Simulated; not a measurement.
```xyz
6
charge -1, multiplicity 1
C    -0.5515    0.2788    0.0031
Al    1.1583    0.0096    0.4903
F     2.1214   -0.8957    1.5508
Cl   -1.4383   -2.2542   -1.4922
H    -1.9858   -3.2681   -2.0927
H    -0.8918    0.9848   -0.7656
```

Work out the structure from the coordinates.

Formula CH₂AlClF⁻. Judged by distances it falls into 2 fragments: CHAlF, HCl. This geometry has C1 symmetry. Coordination: 1 C bent; 1 Al bent.

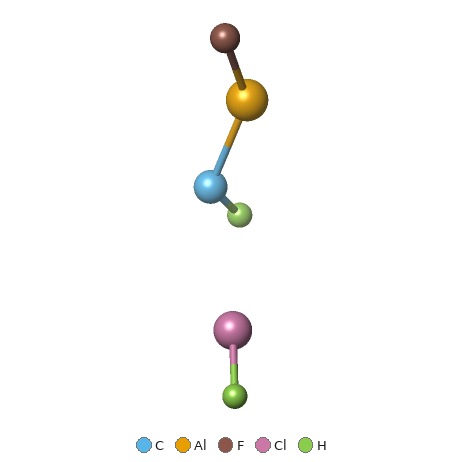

Figure made from data computed with an electronic-structure code.

Cost: a run of the wB97M-V/def2-TZVPPD calculation behind this (6 atoms in its input) needed 15 s of wall time on 2 threads of Arm Neoverse V2. The host was shared, so the time is rough. The program was a development build.
